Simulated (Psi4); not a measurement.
**AlI (SMILES [Al][I]) at U-r2SCAN-3c/def2-mTZVPP (density fitting, core potential)**

What is the energy change on altering one bond length of AlI at U-r2SCAN-3c/def2-mTZVPP (density fitting, core potential)? 

Program for the calculation: Psi4 1.11.

2 further runs of the same task are left out: 2 set aside as unsound or not needed.

## (1) The molecule

AlI: 2 atoms, total charge 0, spin state singlet. SMILES: `[Al][I]`. The bond length is the measured one.

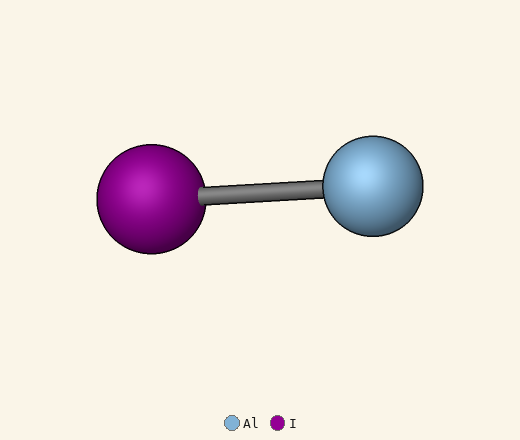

Viewed from a chosen angle; aluminium light blue, iodine purple.

## (2) Energy and forces at U-r2SCAN-3c/def2-mTZVPP (density fitting, core potential)

calc.inp

```
memory 1600 MB

molecule m {
  0 1
  Al     0.000000     0.000000     0.000000
  I      0.000000     0.000000     2.537102
  units angstrom
}

set globals {
  reference uks
  scf_type  df
}

e_tot, wfn = gradient("r2scan-3c", return_wfn=True)
```

Run with:

```bash
$ psi4 -i calc.inp -o calc.out -n 1
```

calc.out:

```text
[...]
    !!!  WARNING: ECP capability is in beta. Please check occupations closely.  !!!
[...]
  Running in c2v symmetry.
[...]
  Nuclear repulsion =   67.787023725396139
[...]
  Multiplicity = 1
[...]
  Nalpha       = 19
  Nbeta        = 19
[...]
    Number of basis functions: 58
[...]
   @DF-UKS iter   1:  -539.49224266932379   -1.86648e+00   3.30753e-02 ADIIS/DIIS
[...]
   @DF-UKS iter  12:  -540.18259021852862   -3.41061e-12   8.53814e-10 DIIS
[...]
   @S^2 Observed:                1.065814104E-14
[...]
    Orbital Energies [Eh]
    ---------------------
    Alpha Occupied:
       1A1   -55.813302     2A1    -6.806090     3A1    -4.816561
       1B2    -4.812307     1B1    -4.812307     4A1    -4.102761
       2B1    -2.641622     2B2    -2.641622     5A1    -2.637821
       6A1    -1.854108     3B1    -1.852345     3B2    -1.852345
       1A2    -1.848485     7A1    -1.848464     8A1    -0.651824
       9A1    -0.351558     4B2    -0.257232     4B1    -0.257232
      10A1    -0.222238
    Alpha Virtual:
       5B1    -0.092682     5B2    -0.092682    11A1    -0.007711
      12A1     0.091412    13A1     0.167503     6B2     0.175714
[...]
  @DF-UKS Final Energy:  -540.18259021852862
   => Energetics <=
    Nuclear Repulsion Energy =             67.7870237253961392
    One-Electron Energy =                -989.9536966625153127
    Two-Electron Energy =                 422.9020737184122254
    DFT Exchange-Correlation Energy =     -40.9176346749091024
    Empirical Dispersion Energy =          -0.0003563249125064
    VV10 Nonlocal Energy =                  0.0000000000000000
    Total Energy =                       -540.1825902185286168
[...]
 Multipole Moments:
 ------------------------------------------------------------------------------------
     Multipole            Electronic (a.u.)      Nuclear  (a.u.)        Total (a.u.)
 ------------------------------------------------------------------------------------
 L = 1.  Multiply by 2.5417464519 to convert [e a0] to [Debye]
 Dipole X            :          0.0000000            0.0000000            0.0000000
 Dipole Y            :          0.0000000            0.0000000            0.0000000
 Dipole Z            :         29.7964548          -30.3836614           -0.5872066
 Magnitude           :                                                    0.5872066
[...]
  -Total Gradient:
     Atom            X                  Y                   Z
    ------   -----------------  -----------------  -----------------
       1        0.000000000000    -0.000000000000     0.004503053466
       2        0.000000000000     0.000000000000    -0.004923206343
[...]
```

It took 8.7 s on 1 thread of AMD EPYC 7B13 (Zen 3), shared host; peak memory 0.36 GiB.

## (3) The distorted shape

calc.py

```python
import psi4

psi4.set_memory(1600000000)
psi4.set_num_threads(1)
psi4.set_output_file('output.dat', False)

geom = psi4.geometry("""
Al
I 1 2.603687
""")

psi4.set_options({
    'reference': 'uks',
    'scf_type': 'df',
})

e_tot, wfn = psi4.gradient('r2scan-3c', return_wfn=True)
print('gradient / Eh bohr^-1')
print(e_tot.np.round(6))
print(f'energy = {wfn.energy():.10f} Eh')
```

Run with:

```bash
$ python calc.py
```

output.dat:

```text
[...]
    !!!  WARNING: ECP capability is in beta. Please check occupations closely.  !!!
[...]
  Running in c2v symmetry.
[...]
  Nuclear repulsion =   66.053482414648911
[...]
  Multiplicity = 1
[...]
  Nalpha       = 19
  Nbeta        = 19
[...]
    Number of basis functions: 58
[...]
   @DF-UKS iter   1:  -539.48435207403236   -1.88356e+00   3.31067e-02 ADIIS/DIIS
[...]
   @DF-UKS iter  12:  -540.18256377324565   -5.68434e-12   9.19951e-10 DIIS
[...]
   @S^2 Observed:                3.907985047E-14
[...]
    Orbital Energies [Eh]
    ---------------------
    Alpha Occupied:
       1A1   -55.818861     2A1    -6.801788     3A1    -4.812333
       1B2    -4.807931     1B1    -4.807931     4A1    -4.107595
       2B1    -2.646489     2B2    -2.646489     5A1    -2.642655
       6A1    -1.849637     3B2    -1.847959     3B1    -1.847959
       1A2    -1.844041     7A1    -1.844018     8A1    -0.645170
       9A1    -0.347769     4B1    -0.251889     4B2    -0.251889
      10A1    -0.225574
    Alpha Virtual:
       5B2    -0.095754     5B1    -0.095754    11A1    -0.015678
      12A1     0.094250    13A1     0.167712     6B1     0.181462
[...]
  @DF-UKS Final Energy:  -540.18256377324565
   => Energetics <=
    Nuclear Repulsion Energy =             66.0534824146489115
    One-Electron Energy =                -986.5574836395421698
    Two-Electron Energy =                 421.2292143849511490
    DFT Exchange-Correlation Energy =     -40.9074075720042885
    Empirical Dispersion Energy =          -0.0003693612992393
    VV10 Nonlocal Energy =                  0.0000000000000000
    Total Energy =                       -540.1825637732456471
[...]
 Multipole Moments:
 ------------------------------------------------------------------------------------
     Multipole            Electronic (a.u.)      Nuclear  (a.u.)        Total (a.u.)
 ------------------------------------------------------------------------------------
 L = 1.  Multiply by 2.5417464519 to convert [e a0] to [Debye]
 Dipole X            :          0.0000000            0.0000000            0.0000000
 Dipole Y            :          0.0000000            0.0000000            0.0000000
 Dipole Z            :         30.4194443          -31.1810657           -0.7616214
 Magnitude           :                                                    0.7616214
[...]
  -Total Gradient:
     Atom            X                  Y                   Z
    ------   -----------------  -----------------  -----------------
       1        0.000000000000     0.000000000000    -0.005284461623
       2        0.000000000000    -0.000000000000     0.004965906219
[...]
```

On the terminal:

```text
gradient / Eh bohr^-1
[[ 0.        0.       -0.005284]
 [ 0.       -0.        0.004966]]
energy = -540.1825637732 Eh
```

Wall time 8.4 s (1 thread of AMD EPYC 7B13 (Zen 3), shared host); peak memory 0.36 GiB.

## (4) Outcome

At U-r2SCAN-3c/def2-mTZVPP (density fitting, core potential):

| quantity | value |
| --- | --- |
| first shape: total energy | -540.18259 Eh |
| first shape: dipole moment | 1.49 D |
| first shape: HOMO energy | -6.05 eV |
| first shape: LUMO energy | -2.52 eV |
| first shape: HOMO–LUMO gap | 3.53 eV |
| first shape: largest force on an atom | 0.253 eV/Å |
| distorted shape: total energy | -540.18256 Eh |
| distorted shape: dipole moment | 1.94 D |
| distorted shape: HOMO energy | -6.14 eV |
| distorted shape: LUMO energy | -2.61 eV |
| distorted shape: HOMO–LUMO gap | 3.53 eV |
| distorted shape: largest force on an atom | 0.272 eV/Å |
| energy change with the Al1–I2 bond stretched from 2.537 to 2.604 Å | 0.001 eV |

What this shows: With the Al1–I2 bond stretched from 2.537 to 2.604 Å the energy rises by 0.00 eV (0.1 kJ/mol). The first shape isn't relaxed at this level, so the change isn't measured from a minimum. The largest force (first shape) is 0.25 eV/Å: the shape isn't a stationary point for this species at this level.
